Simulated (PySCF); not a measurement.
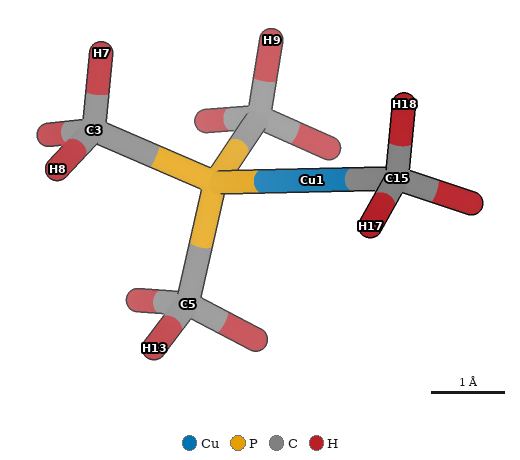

**Figure 1.** The input geometry (stick view, seen at a tilt; atoms are numbered from 1 in the order of the input). Sticks mark near contacts. Bond lengths as drawn: Cu–P 2.22 Å, C–Cu 1.93 Å, C–H 1.10 to 1.11 Å and C–P 1.83 Å.

# NMR shielding calculation, with input and output: C₄H₁₂CuP

C₄H₁₂CuP (Cu(PMe3)Me), SMILES [CH3][Cu]<-[P](C)(C)C, computed with GIAO PBE0/pcSseg-1 Cu:pcSseg-2 NMR shielding, non-relativistic, gas phase (PySCF 2.14.0).

The geometry comes from this level: PBE0-D3(BJ)/def2-SVP. It belongs to a series of runs on one base structure; here: anion: Me. Figures and captions count atoms from 1; the log counts them from 0 in places.

### Input
```
{"job": {"kind": "nmr", "xc": "PBE0", "basis": {"default": "pcSseg-1", "Cu": "pcSseg-2"}}, "charge": 0, "multiplicity": 1}
Cu     0.001426     0.006261    -1.701464
P     -0.007732     0.005015     0.516730
C      1.636170     0.161219     1.310985
C     -0.970144     1.342697     1.318084
C     -0.690332    -1.506656     1.293731
H      1.561771     0.133436     2.409258
H      2.100365     1.108755     1.001041
H      2.283054    -0.659715     0.968822
H     -0.576009     2.316382     0.993133
H     -2.019519     1.278716     0.994626
H     -0.921178     1.278325     2.416244
H     -1.732494    -1.641597     0.970656
H     -0.116944    -2.380094     0.951899
H     -0.652455    -1.454594     2.393063
C      0.011786     0.005917    -3.629684
H     -1.012320     0.024008    -4.044602
H      0.509789    -0.888077    -4.045684
H      0.538436     0.886922    -4.039096
```

The first line tells a small driver script what to run in PySCF; the rest is the geometry in Å.

Launch command:
```bash
OMP_NUM_THREADS=1 python <driver script> task.json out
```

### What the program printed
```
coarse grid: 64240 points
cycle   1  E = -2139.5145172700  dE =  1.121e+00  |g| = 4.301e+00  |ddm| = 3.839e+00
cycle   2  E = -2135.9588456779  dE =  3.556e+00  |g| = 8.517e+00  |ddm| = 3.913e+00
cycle   3  E = -2140.7593657063  dE = -4.801e+00  |g| = 1.523e+00  |ddm| = 2.344e+00
cycle   4  E = -2140.9664512744  dE = -2.071e-01  |g| = 4.069e-01  |ddm| = 9.158e-01
cycle   5  E = -2140.9793161762  dE = -1.286e-02  |g| = 1.157e-01  |ddm| = 2.971e-01
cycle   6  E = -2140.9825762166  dE = -3.260e-03  |g| = 6.346e-03  |ddm| = 1.054e-01
cycle   7  E = -2140.9825814161  dE = -5.199e-06  |g| = 5.767e-03  |ddm| = 1.237e-02
cycle   8  E = -2140.9825876229  dE = -6.207e-06  |g| = 2.037e-03  |ddm| = 4.506e-03
final grid: 134264 points
cycle   9  E = -2140.9826129676  dE =  3.519e-06  |g| = 7.203e-03  |ddm| = 3.620e-03
cycle  10  E = -2140.9825709514  dE =  4.202e-05  |g| = 2.479e-02  |ddm| = 1.169e-02
cycle  11  E = -2140.9826168981  dE = -4.595e-05  |g| = 2.208e-04  |ddm| = 8.960e-03
cycle  12  E = -2140.9826169083  dE = -1.016e-08  |g| = 4.972e-05  |ddm| = 1.588e-04
cycle  13  E = -2140.9826169085  dE = -2.719e-10  |g| = 5.719e-06  |ddm| = 3.154e-05
```

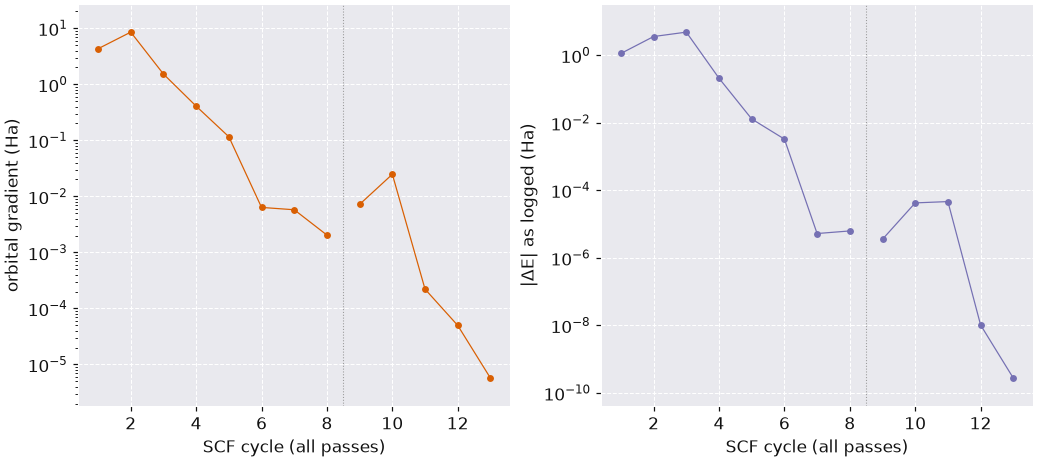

**Figure 2.** Convergence of the self-consistent field: orbital gradient and size of the energy change against the SCF cycle. The dotted line marks the change from a coarse to the final integration grid. The first 8 cycles use a coarse grid, the final grid takes over at cycle 9, and the field converges after 13 cycles in all.

```
converged SCF energy = -2140.9826169085

GIAO shielding tensors (ppm)
atom      isotropic    diamagn.    paramagn.     s11        s22        s33       span
  0 Cu    1046.887    2407.448   -1360.560    448.508    449.609   2242.545   1794.037
  1 P      391.260     969.276    -578.016    373.512    399.599    400.670     27.158
  2 C      169.192     254.079     -84.887    160.260    161.341    185.976     25.716
  3 C      169.265     254.062     -84.798    160.647    161.133    186.014     25.367
  4 C      169.335     254.068     -84.733    160.481    161.438    186.087     25.605
  5 H       30.470      30.686      -0.217     26.180     28.067     37.162     10.982
  6 H       30.070      31.012      -0.942     25.549     27.654     37.006     11.457
  7 H       30.048      31.026      -0.978     25.467     27.708     36.969     11.501
  8 H       30.070      31.002      -0.932     25.512     27.690     37.008     11.496
  9 H       30.067      30.979      -0.912     25.520     27.661     37.021     11.501
 10 H       30.458      30.654      -0.196     26.170     28.061     37.145     10.975
 11 H       30.079      31.018      -0.938     25.544     27.678     37.017     11.472
 12 H       30.063      31.045      -0.981     25.486     27.719     36.985     11.500
 13 H       30.467      30.672      -0.204     26.169     28.052     37.182     11.013
 14 C      200.691     246.247     -45.556    200.371    200.389    201.313      0.941
 15 H       32.131      29.268       2.863     26.384     29.061     40.948     14.564
 16 H       32.133      29.285       2.849     26.404     29.032     40.965     14.562
 17 H       32.128      29.269       2.859     26.386     29.050     40.949     14.563
```

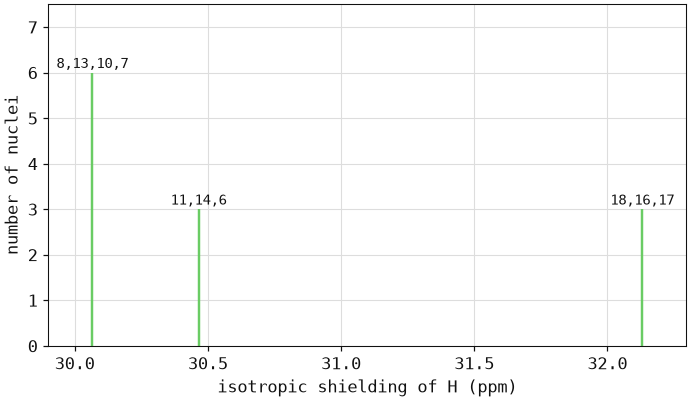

**Figure 3.** Isotropic shieldings of the hydrogen nuclei in this fixed geometry, labelled by atom number; shielding grows to the right, so chemical shift grows to the left. The least shielded is H8 (30.0 ppm), the most shielded H17 (32.1 ppm).

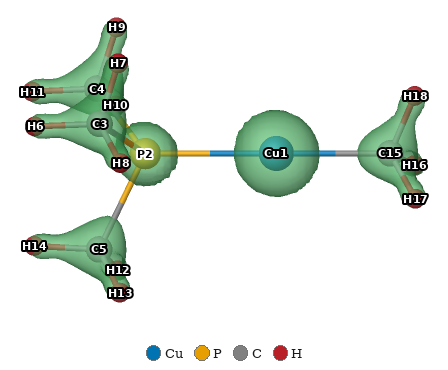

**Figure 4.** Isosurface of the electron density at 1.5 e/Å³ (green), seen face on. At this value the surface falls into six separate pieces. It is pinched off along the C–P (1.83 Å), C–Cu (1.93 Å) and Cu–P (2.22 Å) contacts. On the grid the lowest density along these lines, outside the cores, is 1.1 e/Å³ (C–P, 1.83 Å), 0.81 e/Å³ (C–Cu, 1.93 Å), 0.61 e/Å³ (Cu–P, 2.22 Å) and 1.8 e/Å³ (C–H, 1.10 Å).

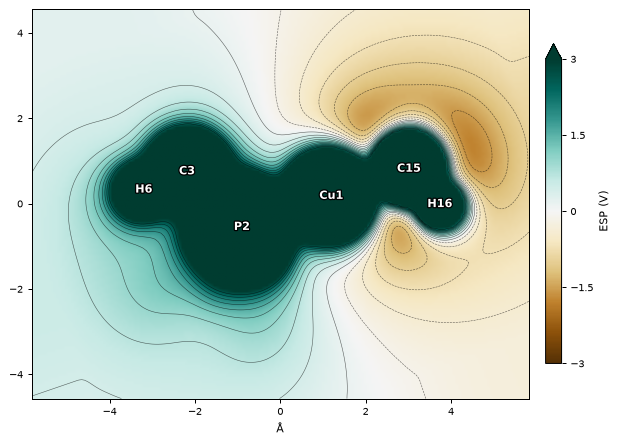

**Figure 5.** Molecular electrostatic potential on the plane of atoms Cu1, P2 and C3.

### Summary

| quantity | value |
| --- | --- |
| outcome | converged |
| total energy | −2140.982617 hartree |
| HOMO | −5.41 eV |
| LUMO | 0.46 eV |
| dipole moment | 6.65 D |
| isotropic shielding, Cu | 1046.9 ppm |
| isotropic shielding, P | 391.3 ppm |
| isotropic shielding, C | 169.2 to 200.7 ppm |
| isotropic shielding, H | 30.0 to 32.1 ppm |
| hardware | 1 CPU thread, shared host |
| wall time | 84 s |
| peak memory | 1.4 GiB |

Hardware used: one thread of Intel Xeon Platinum 8259CL. The machine was shared with other jobs.
